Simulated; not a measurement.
# Where N sits on Rh(111)

N atoms on one face of a Rh(111) slab of four planes, one for every four atoms of the outermost plane. The atoms were relaxed with PBE. Deeper planes are drawn paler.

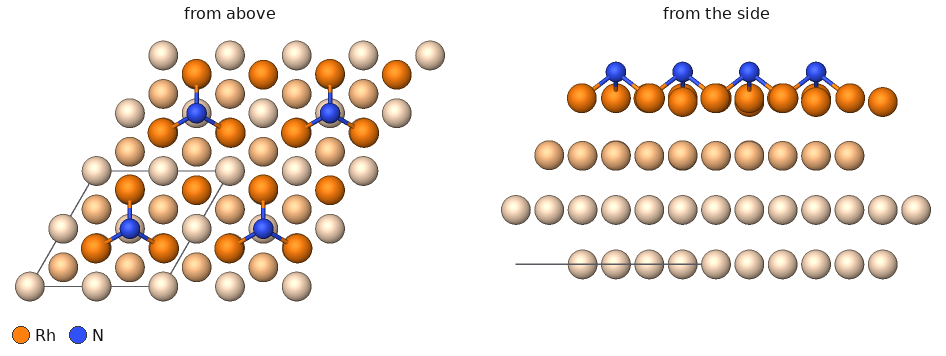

Each N sits in a hollow between three atoms, 1.09 Å above the outermost plane of Rh, with N–Rh distances of 1.91 Å. No atom of the second plane lies below it, which makes it the fcc hollow. Whether another site would be lower in energy isn't told by this run.

Run time: 39 s on 4 threads of AMD EPYC 9R45 (Zen 5), shared host (relaxation of atoms and DOS, PBE, Rh16N, 17 atoms, k-mesh 6×6×1, cutoff 420 eV).
